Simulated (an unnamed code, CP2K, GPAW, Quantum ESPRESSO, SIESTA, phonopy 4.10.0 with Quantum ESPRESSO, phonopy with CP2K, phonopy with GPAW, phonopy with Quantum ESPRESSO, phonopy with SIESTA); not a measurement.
## SiPb (Pm-3m): zone-centre modes from displaced atoms

Is this structure of SiPb (Pm-3m) stable at the zone centre, and do the programs agree?

Main program and level: Quantum ESPRESSO 7.5; DFT PBE, scalar-relativistic, plane waves, SSSP efficiency pseudopotentials (first level).

The structure was built from a prototype and need not be the compound's stable phase.

### 1. The structure

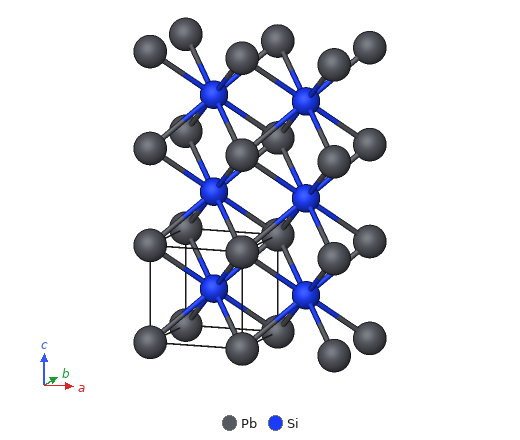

The starting structure, seen slightly off an axis (lead dark grey, silicon blue). 2×1×3 cells are drawn. Some periodic images of atoms are drawn too.

### 2. A probe with smearing

A cheap run with smearing and empty bands tells whether the crystal has a gap, which sets the smearing width and the k meshes later on.

This step: DFT PBE, scalar-relativistic, plane waves, PAW; PAW set soft_1 (unnamed code).

The input, input.yaml:

```yaml
crystal:
  lattice:
    - [3.52230651, 0.0, 0.0]
    - [0.0, 3.52230651, 0.0]
    - [0.0, 0.0, 3.52230651]
  atoms:
    - { symbol: Pb, position: [0.0, 0.0, 0.0] }
    - { symbol: Si, position: [0.5, 0.5, 0.5] }
kpoints:
  mp_grid: { grid: [6, 6, 6] }
hamiltonian:
  xc: pbe
  pseudopotentials: { kind: paw, paw: { folder: soft_1 } }
scf:
  occupations: { method: gaussian, width: 0.1 }
output:
  forces: true
  stress: true
  eigenvalues: true
```

Launch:

```console
dft run input.yaml --threads 4 --pin off --max-ram 9216MiB --backend cpu --events-out ev --progress --plain --runs-dir out
```

Numbers of over 12 decimals in the logs are rounded to 6 here.

Output:

```text
Engine: dft, aarch64-unknown-linux-gnu
Pseudopotentials: kind: paw
Pseudopotential: Pb, paw, valence charge 14, recommended cutoff 420 eV (normal), soft_1/Pb.paw
Pseudopotential: Si, paw, valence charge 4, recommended cutoff 420 eV (normal), soft_1/Si.paw
Functional definition: PBE
  parameter kappa = 0.804
  parameter beta = 0.066725
  exchange = pbe_x(kappa = kappa, mu = beta*pi^2/3)
  correlation = pbe_c(beta = beta)
Crystal: 2 atoms, lattice volume = 43.700 Å³
Basis set: ecut = 420 eV, 847 PW (Γ), exchange–correlation on 48×48×48 points (8 copies of the dense FFT grid, shifted against one another)
Bands: 13, of which v1, the nominal top of the filled ones, is band 9 counted from 1 (8 counted from 0)
Symmetry: 48 space group operations
Space group: Pm-3m (ITA 221), of the structure as read, at distance tolerance 3.5e-5 Å
k-points: 20 of 216
Non-local potential: Pb, projectors of the file, l = 0: 2, l = 1: 2, l = 2: 2, l = 3: 1
[...]
E_ewald      = -1413.110835
  E_smearing   = -0.003762  (= −TS)
  E_closure    = 0.000000  (closes the sum)
  Σ components = -12543.443325   (vs F -12543.443325, Δ=0.00e0)
--- Forces (eV/Å), atoms counted from 1 ---
  atom   1  Pb    -0.00000000     0.00000000     0.00000000
  atom   2  Si     0.00000000     0.00000000     0.00000000
  max |Σ_I F_I| component: 1.23e-31 eV/Å
--- Stress (GPa, compression-positive) ---
        6.649328      -0.000000       0.000000
        0.000000       6.649328       0.000000
        0.000000       0.000000       6.649328
  P = ⅓ Tr σ = 6.6493 GPa (66.493 kbar)
--- Band table (eV; the first three rows and the last of 20) ---
  k-point 0: bands = [... 5 lower, -1.4003, 8.7079, 10.7553, 10.7553, 10.7553, 15.3436, 15.3436, 20.5637, ... 4 higher]
  k-point 1: bands = [... 5 lower, -1.0489, 6.9586, 11.1344, 11.1344, 11.2336, 15.5188, 17.1792, 18.9329, ... 4 higher]
  k-point 2: bands = [... 5 lower, 0.0038, 4.2721, 12.1832, 12.2209, 12.2209, 15.9602, 15.9704, 16.3913, ... 4 higher]
  k-point 19: bands = [... 5 lower, 5.2776, 5.9641, 9.6108, 9.6108, 9.6108, 9.8081, 9.8081, 9.8081, ... 4 higher]
[key lines of the parts left out:]
SCF converged after 6 iterations
Free energy (F): -12543.443325 eV
Fermi energy:    11.023653 eV
```

Run time: 0.45 s. Hardware: 4 threads of Arm Neoverse V1, shared host; peak memory 0.27 GiB.

Worked out from the results:

* pressure: 6.649 GPa
* volume per atom: 21.85 Å³
* gap on the k-mesh: 0 eV

No gap opens on this mesh, so smearing is kept; the start stands at 6.6 GPa.

### 3. The level's own cell, Quantum ESPRESSO PBE

A level has its own equilibrium cell, which is sought here; levels that aren't relaxed below take the first one's cell. Plane waves with SSSP efficiency potentials: the basis doesn't move with the atoms and converges with the cutoff.

This step: DFT PBE, scalar-relativistic, plane waves, SSSP efficiency pseudopotentials (Quantum ESPRESSO 7.5).

The input, relax.py:

```python
import os
import numpy as np
from ase.io import read, write
from ase.calculators.espresso import Espresso, EspressoProfile
from ase.constraints import FixSymmetry
from ase.optimize import BFGS
from ase.filters import FrechetCellFilter

def calculator(label):
    return Espresso(profile=EspressoProfile(command='mpirun -n 4 pw.x -nk 4', pseudo_dir=os.path.abspath('pseudo')), directory=label,
                    pseudopotentials={'Pb': 'Pb.upf', 'Si': 'Si.upf'}, kpts=(12, 12, 12),
                    input_data=dict(ecutwfc=61.0, ecutrho=488.0, occupations='smearing', smearing='fd', degauss=0.00735, conv_thr=1e-10,
                                    mixing_beta=0.7, electron_maxstep=200, tprnfor=True, tstress=True))

atoms = read('POSCAR')
atoms.set_constraint(FixSymmetry(atoms, symprec=1e-3))
atoms.calc = calculator('relax')
opt = BFGS(FrechetCellFilter(atoms), trajectory='relax.traj')
if not opt.run(fmax=0.002, steps=80):
    raise RuntimeError('relaxation not converged')
print('cell', atoms.cell.cellpar().round(4), 'volume per atom', round(atoms.get_volume() / len(atoms), 4))
```

The input, POSCAR:

```
Pb Si
 1.0000000000000000
     3.5223065099999999    0.0000000000000000    0.0000000000000000
     0.0000000000000000    3.5223065099999999    0.0000000000000000
     0.0000000000000000    0.0000000000000000    3.5223065099999999
 Pb  Si 
   1   1
Direct
  0.0000000000000000  0.0000000000000000  0.0000000000000000
  0.5000000000000000  0.5000000000000000  0.5000000000000000
```

Launch:

```console
python relax.py
```

Output:

```text
[clock times left out]
Step          Energy          fmax
BFGS:    0   -11998.662123        0.867309
BFGS:    1   -11998.691215        0.684819
BFGS:    2   -11998.743890        0.074969
BFGS:    3   -11998.744715        0.007626
BFGS:    4   -11998.744738        0.000111
cell [ 3.6391  3.6391  3.6391 90.     90.     90.    ] volume per atom 24.0967
```

Step by step:

```tsv
step	energy less that of the first step (eV)	volume (Å³)
1	0.0000	43.70
2	-0.0291	44.52
3	-0.0818	47.74
4	-0.0826	48.15
5	-0.0826	48.19
```

```tsv
conventional cell, symmetrised	before	after	change
a (Å)	3.522	3.639	+3.3 %
b (Å)	3.522	3.639	+3.3 %
c (Å)	3.522	3.639	+3.3 %
volume (Å³/atom)	21.85	24.10	+10.3 %
```

Final coordinates:

```
Pb Si
1.0
     3.63911    0.00000    0.00000
     0.00000    3.63911    0.00000
     0.00000    0.00000    3.63911
Pb Si
1 1
Direct
  0.00000 0.00000 0.00000
  0.50000 0.50000 0.50000
```

Numbers from this step:

```yaml
volume_per_atom: 24.10 Å³
```

The cutoff is raised for this step, since the stress converges more slowly than the forces and a low one would shrink the cell.

### 4. Displaced cells, Quantum ESPRESSO PBE (own cell)

At the zone centre all cells move alike, so single atoms of the unit cell are moved, by 0.03 Å along the few directions that symmetry leaves unlike.

The input, forces.py:

```python
import os
import numpy as np
from ase.io import read, write
from ase.calculators.espresso import Espresso, EspressoProfile
from glob import glob

def calculator(label):
    return Espresso(profile=EspressoProfile(command='mpirun -n 4 pw.x -nk 4', pseudo_dir=os.path.abspath('pseudo')), directory=label,
                    pseudopotentials={'Pb': 'Pb.upf', 'Si': 'Si.upf'}, kpts=(12, 12, 12),
                    input_data=dict(ecutwfc=45.0, ecutrho=360.0, occupations='smearing', smearing='fd', degauss=0.00735, conv_thr=1e-10,
                                    mixing_beta=0.7, electron_maxstep=200, tprnfor=True, tstress=False))

forces = []
for name in sorted(glob('POSCAR-*')):
    atoms = read(name, format='vasp')
    atoms.calc = calculator(name.replace('POSCAR', 'disp'))
    forces.append(atoms.get_forces())
    print(name, 'energy', round(atoms.get_potential_energy(), 6), 'eV  largest force', round(float(abs(forces[-1]).max()), 5), 'eV/A', flush=True)
np.save('forces.npy', np.array(forces))
```

The input, POSCAR:

```
Pb Si
 1.0000000000000000
     3.6391142999999984    0.0000000000000000    0.0000000000000000
     0.0000000000000000    3.6391142999999984    0.0000000000000000
     0.0000000000000000    0.0000000000000000    3.6391142999999984
 Pb  Si 
   1   1
Direct
  0.0000000000000000  0.0000000000000000  0.0000000000000000
  0.5000000000000000  0.5000000000000000  0.5000000000000000
```

The input, displace.py:

```python
import phonopy
from phonopy.interface.calculator import read_crystal_structure, write_supercells_with_displacements

cell, info = read_crystal_structure('POSCAR', interface_mode='vasp')
ph = phonopy.Phonopy(cell, supercell_matrix=[1, 1, 1], primitive_matrix='P')
ph.generate_displacements(distance=0.03)
write_supercells_with_displacements('vasp', ph.supercell, ph.supercells_with_displacements)
ph.save('phonopy_disp.yaml')
print(len(ph.supercells_with_displacements), 'displaced supercells of', len(ph.supercell), 'atoms')
```

Launch:

```console
python displace.py
python forces.py
```

Output:

```text
POSCAR-001 energy -11998.734254 eV  largest force 0.03717 eV/A
POSCAR-002 energy -11998.734248 eV  largest force 0.03726 eV/A
```

The largest force component is 0.037 eV/Å. The forces are taken at 45 Ry, well under the cutoff of the relaxation, so they carry a larger basis error.

### 5. From forces to phonons, Quantum ESPRESSO PBE (own cell)

Forces over shifts give the constants, symmetry fills in the rest, and the drift of the forces is removed so that the acoustic modes vanish at Γ.

The input, phonons.py:

```python
import numpy as np
import phonopy

ph = phonopy.load('phonopy_disp.yaml', produce_fc=False, is_nac=False)
f = np.load('forces.npy')
ph.forces = f - f.mean(axis=1, keepdims=True)
ph.produce_force_constants()
ph.symmetrize_force_constants()
ph.run_qpoints([[0, 0, 0]])
print('THz', np.round(ph.qpoints.frequencies[0], 3))
ph.set_irreps([0, 0, 0], degeneracy_tolerance=0.05)
ph.show_irreps()
```

Launch:

```console
python phonons.py
```

Output:

```text
THz [0.    0.    0.    3.501 3.501 3.501]

-------------------------------
  Irreducible representations
-------------------------------
q-point: [0. 0. 0.]
Point group: m-3m
Point group at q-point: m-3m

Original rotation matrices:

     1         2         3         4         5         6
 --------  --------  --------  --------  --------  --------
  1  0  0  -1  0  0   0 -1  0   0  1  0  -1  0  0   1  0  0
  0  1  0   0 -1  0   1  0  0  -1  0  0   0 -1  0   0  1  0
  0  0  1   0  0 -1   0  0  1   0  0 -1   0  0  1   0  0 -1

     7         8         9        10        11        12
 --------  --------  --------  --------  --------  --------
  0  1  0   0 -1  0   1  0  0  -1  0  0   0 -1  0   0  1  0
 -1  0  0   1  0  0   0 -1  0   0  1  0  -1  0  0   1  0  0
  0  0  1   0  0 -1   0  0 -1   0  0  1   0  0 -1   0  0  1

    13        14        15        16        17        18
 --------  --------  --------  --------  --------  --------
 -1  0  0   1  0  0   0  1  0   0 -1  0   0  0  1   0  0 -1
  0  1  0   0 -1  0   1  0  0  -1  0  0   1  0  0  -1  0  0
  0  0 -1   0  0  1   0  0 -1   0  0  1   0  1  0   0 -1  0

    19        20        21        22        23        24
 --------  --------  --------  --------  --------  --------
  0  0  1   0  0 -1   0  0  1   0  0 -1   0  0  1   0  0 -1
  0 -1  0   0  1  0  -1  0  0   1  0  0   0  1  0   0 -1  0
  1  0  0  -1  0  0   0 -1  0   0  1  0  -1  0  0   1  0  0

    25        26        27        28        29        30
 --------  --------  --------  --------  --------  --------
  0  0 -1   0  0  1   0  0 -1   0  0  1   0  0 -1   0  0  1
  1  0  0  -1  0  0   0 -1  0   0  1  0  -1  0  0   1  0  0
  0 -1  0   0  1  0  -1  0  0   1  0  0   0  1  0   0 -1  0

    31        32        33        34        35        36
 --------  --------  --------  --------  --------  --------
  0  0 -1   0  0  1   0  1  0   0 -1  0   1  0  0  -1  0  0
[...]
37        38        39        40        41        42
 --------  --------  --------  --------  --------  --------
[...]
43        44        45        46        47        48
 --------  --------  --------  --------  --------  --------
[...]
Transformation matrix:

 1.000  0.000  0.000
 0.000  1.000  0.000
 0.000  0.000  1.000

Rotation matrices after transformation matrix:

     E         i        C4        S4       C4^2       sgh
 --------  --------  --------  --------  --------  --------
[...]
C4        S4       C4^2       sgh       C2        sgd
 --------  --------  --------  --------  --------  --------
[...]
C4^2       sgh       C2        sgd       C3        S6
 --------  --------  --------  --------  --------  --------
[...]
C2        sgd       C3        S6        C4        S4
 --------  --------  --------  --------  --------  --------
[...]
C3        S6        C2        sgd       C3        S6
 --------  --------  --------  --------  --------  --------
[...]
C4        S4        C3        S6        C4        S4
 --------  --------  --------  --------  --------  --------
[...]
0  1  0   0 -1  0   0  0  1   0  0 -1   0  0  1   0  0 -1
  1  0  0  -1  0  0   1  0  0  -1  0  0   0 -1  0   0  1  0

    C3        S6        C2        sgd       C3        S6
 --------  --------  --------  --------  --------  --------
  0 -1  0   0  1  0  -1  0  0   1  0  0   0 -1  0   0  1  0
  0  0  1   0  0 -1   0  0  1   0  0 -1   0  0 -1   0  0  1
 -1  0  0   1  0  0   0  1  0   0 -1  0   1  0  0  -1  0  0

    C2        sgd       C3        S6        C4        S4
 --------  --------  --------  --------  --------  --------
 -1  0  0   1  0  0   0  1  0   0 -1  0   1  0  0  -1  0  0
  0  0 -1   0  0  1   0  0 -1   0  0  1   0  0 -1   0  0  1
  0 -1  0   0  1  0  -1  0  0   1  0  0   0  1  0   0 -1  0

Character table:

  1 (  -0.000): T1u
    ( 3,   0.0) ( 3, 180.0) ( 1,   0.0) ( 1, 180.0) ( 1, 180.0) ( 1,   0.0)
    ( 1,   0.0) ( 1, 180.0) ( 1, 180.0) ( 1,   0.0) ( 1, 180.0) ( 1,   0.0)
    ( 1, 180.0) ( 1,   0.0) ( 1, 180.0) ( 1,   0.0) ( 0,   0.0) ( 0,   0.0)
    ( 1, 180.0) ( 1,   0.0) ( 0,   0.0) ( 0,   0.0) ( 1,   0.0) ( 1, 180.0)
    ( 0,   0.0) ( 0,   0.0) ( 1, 180.0) ( 1,   0.0) ( 0,   0.0) ( 0,   0.0)
    ( 1,   0.0) ( 1, 180.0) ( 0,   0.0) ( 0,   0.0) ( 1,   0.0) ( 1, 180.0)
    ( 0,   0.0) ( 0,   0.0) ( 1, 180.0) ( 1,   0.0) ( 0,   0.0) ( 0,   0.0)
    ( 1, 180.0) ( 1,   0.0) ( 0,   0.0) ( 0,   0.0) ( 1,   0.0) ( 1, 180.0)

  4 (   3.501): T1u
    ( 3,   0.0) ( 3, 180.0) ( 1,   0.0) ( 1, 180.0) ( 1, 180.0) ( 1,   0.0)
    ( 1,   0.0) ( 1, 180.0) ( 1, 180.0) ( 1,   0.0) ( 1, 180.0) ( 1,   0.0)
    ( 1, 180.0) ( 1,   0.0) ( 1, 180.0) ( 1,   0.0) ( 0,   0.0) ( 0,   0.0)
    ( 1, 180.0) ( 1,   0.0) ( 0,   0.0) ( 0,   0.0) ( 1,   0.0) ( 1, 180.0)
    ( 0,   0.0) ( 0,   0.0) ( 1, 180.0) ( 1,   0.0) ( 0,   0.0) ( 0,   0.0)
    ( 1,   0.0) ( 1, 180.0) ( 0,   0.0) ( 0,   0.0) ( 1,   0.0) ( 1, 180.0)
    ( 0,   0.0) ( 0,   0.0) ( 1, 180.0) ( 1,   0.0) ( 0,   0.0) ( 0,   0.0)
    ( 1, 180.0) ( 1,   0.0) ( 0,   0.0) ( 0,   0.0) ( 1,   0.0) ( 1, 180.0)
```

Numbers from this step:

```
highest optical zone-centre mode (no LO-TO term) : 116.8 cm⁻¹
lowest optical zone-centre mode                  : 116.8 cm⁻¹
```

No LO-TO term; unit eigenvectors of the mass-weighted matrix. Modes at Γ, with each element's share of the kinetic energy:

```tsv
mode	frequency (cm⁻¹)	symmetry	Pb %	Si %
1	0.0	T1u	88	12
2	0.0	T1u	88	12
3	0.0	T1u	88	12
4	116.8	T1u	12	88
5	116.8	T1u	12	88
6	116.8	T1u	12	88
```

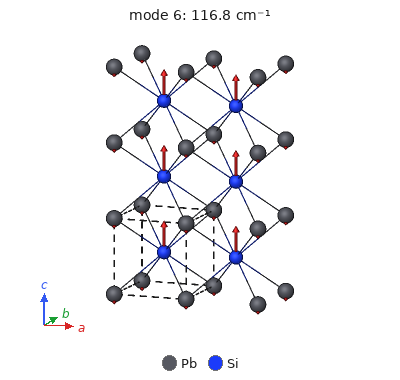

Displacement patterns of mode 6 at Γ; arrows are exaggerated. 2×1×3 cells are drawn. Some periodic images of atoms are drawn too.

The lowest optical mode at Γ lies at 117 cm⁻¹.

### 6. Relaxing the cell, GPAW PBE

A level has its own equilibrium cell, which is sought here; levels that aren't relaxed below take the first one's cell. Plane waves don't move with the atoms and converge with the cutoff; the PAW setups add fixed atomic parts.

This step: DFT PBE, scalar-relativistic, plane waves, GPAW PAW setups (GPAW 26.7.0).

The input, relax.py:

```python
import os
import numpy as np
from ase.io import read, write
from gpaw import GPAW, PW, FermiDirac
from ase.constraints import FixSymmetry
from ase.optimize import BFGS
from ase.filters import FrechetCellFilter

def calculator(label):
    return GPAW(mode=PW(650), xc='PBE', kpts={'size': (12, 12, 12), 'gamma': True}, occupations=FermiDirac(0.1),
                convergence={'forces': 1e-4, 'density': 1e-7}, maxiter=200, txt=label + '.txt')

atoms = read('POSCAR')
atoms.set_constraint(FixSymmetry(atoms, symprec=1e-3))
atoms.calc = calculator('relax')
opt = BFGS(FrechetCellFilter(atoms), trajectory='relax.traj')
if not opt.run(fmax=0.002, steps=80):
    raise RuntimeError('relaxation not converged')
print('cell', atoms.cell.cellpar().round(4), 'volume per atom', round(atoms.get_volume() / len(atoms), 4))
```

POSCAR is that of step 4.

Launch:

```console
mpirun -n 4 gpaw python relax.py
```

Output:

```text
[clock times left out]
Step          Energy          fmax
BFGS:    0       -8.084339        0.041302
BFGS:    1       -8.084406        0.034530
BFGS:    2       -8.084559        0.000245
cell [ 3.6326  3.6326  3.6326 90.     90.     90.    ] volume per atom 23.967
cell [ 3.6326  3.6326  3.6326 90.     90.     90.    ] volume per atom 23.967
cell [ 3.6326  3.6326  3.6326 90.     90.     90.    ] volume per atom 23.967
cell [ 3.6326  3.6326  3.6326 90.     90.     90.    ] volume per atom 23.967
```

Relaxation path:

```tsv
step	energy less that of the first step (eV)	volume (Å³)
1	0.0000	48.19
2	-0.0001	48.15
3	-0.0002	47.93
```

```tsv
conventional cell, symmetrised	before	after	change
a (Å)	3.639	3.633	-0.2 %
b (Å)	3.639	3.633	-0.2 %
c (Å)	3.639	3.633	-0.2 %
volume (Å³/atom)	24.10	23.97	-0.5 %
```

Final coordinates:

```xyz
2
Lattice="3.6326 0.0000 0.0000 0.0000 3.6326 0.0000 0.0000 0.0000 3.6326" Properties=species:S:1:pos:R:3 pbc="T T T"
Pb    0.0000    0.0000    0.0000
Si    1.8163    1.8163    1.8163
```

Numbers from this step:

```
volume per atom : 23.97 Å³
```

Its volume is 0.5 % below that of the first level. The cutoff is raised for this step, since the stress converges more slowly than the forces and a low one would shrink the cell.

### 7. Displaced cells, GPAW PBE (own cell)

The input, forces.py:

```python
import os
import numpy as np
from ase.io import read, write
from gpaw import GPAW, PW, FermiDirac
from glob import glob
from ase.parallel import parprint, world

def calculator(label):
    return GPAW(mode=PW(500), xc='PBE', kpts={'size': (12, 12, 12), 'gamma': True}, occupations=FermiDirac(0.1),
                convergence={'forces': 1e-4, 'density': 1e-7}, maxiter=200, txt=label + '.txt')

forces = []
for name in sorted(glob('POSCAR-*')):
    atoms = read(name, format='vasp')
    atoms.calc = calculator(name.replace('POSCAR', 'disp'))
    forces.append(atoms.get_forces())
    parprint(name, 'energy', round(atoms.get_potential_energy(), 6), 'eV  largest force', round(float(abs(forces[-1]).max()), 5), 'eV/A', flush=True)
if world.rank == 0:
    np.save('forces.npy', np.array(forces))
```

The input, POSCAR:

```
Pb Si
 1.0000000000000000
     3.6325726999999985    0.0000000000000000    0.0000000000000000
     0.0000000000000000    3.6325726999999985    0.0000000000000000
     0.0000000000000000    0.0000000000000000    3.6325726999999985
 Pb  Si 
   1   1
Direct
  0.0000000000000000  0.0000000000000000  0.0000000000000000
  0.5000000000000000  0.5000000000000000  0.5000000000000000
```

displace.py is that of step 4.

Launch:

```console
python displace.py
mpirun -n 4 gpaw python forces.py
```

Output:

```text
POSCAR-001 energy -8.058802 eV  largest force 0.03662 eV/A
POSCAR-002 energy -8.058801 eV  largest force 0.03662 eV/A
```

Worked out from the results:

```yaml
net_force_left_over_by_displaced_cell: 4.00e-5, 0 eV/Å
```

The largest force component is 0.037 eV/Å.

(Continued in part 2 of 2.)

[Host names and launcher messages were left out of these logs when they were recorded.]

[Logs are printed without paths, hosts, clocks, repeated set-up lines and the standing remarks that a program may print on its own settings, such as how far it seeks lower states.]

[Hosts, paths, dates, database ids (printed as entryN), source tags and the programs' standing remarks are cut or masked in the printed files.]
